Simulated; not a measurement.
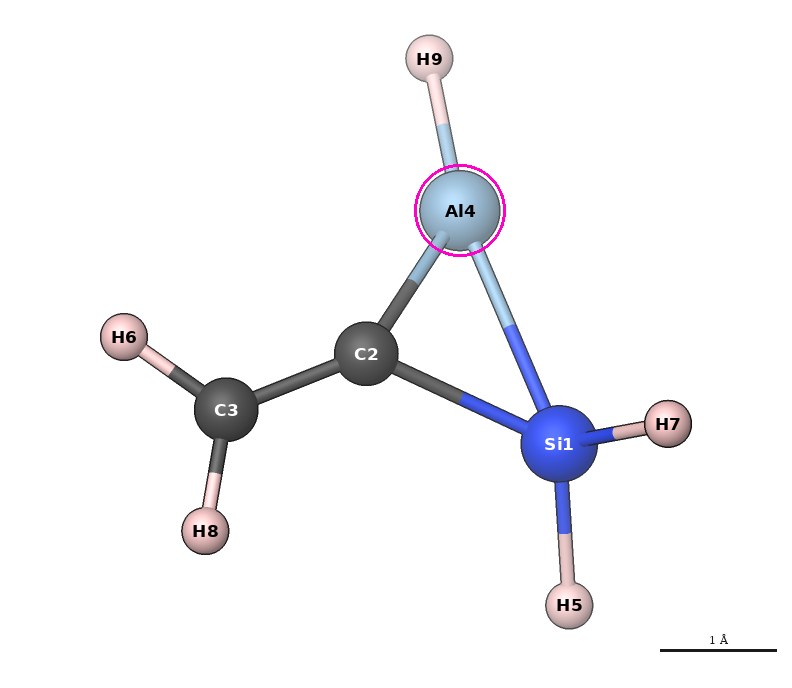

Orthographic view. Depth is shown by fading: the farther an atom, the more it takes the colour of the background. Computed geometry: PBE0-D4/def2-TZVP optimisation. No frequency run is at hand to confirm it as a minimum.

**Name the neighbours of the circled atom.**

The circled atom is Al4; it is bonded to Si1, C2, H9.

**Of C2 and Al4, which is nearer the viewer?**

C2; the bond to Al4 points away from the viewer, so it looks shorter than its 1.93 Å.

**Which atom is farthest from the viewer?**

H9, 1.7 Å behind the mean position.

**What is the shortest path along bonds from the circled atom to H8?**

Al4–C2–C3–H8, 3 bonds; through space the two are 3.95 Å apart.

Timing: the PBE0-D4/def2-TZVP run behind this (9 atoms in its input) took 84 s of wall time on 2 threads of Intel Xeon Platinum 8259CL. The host was shared, so the time is rough. The program was a development build.
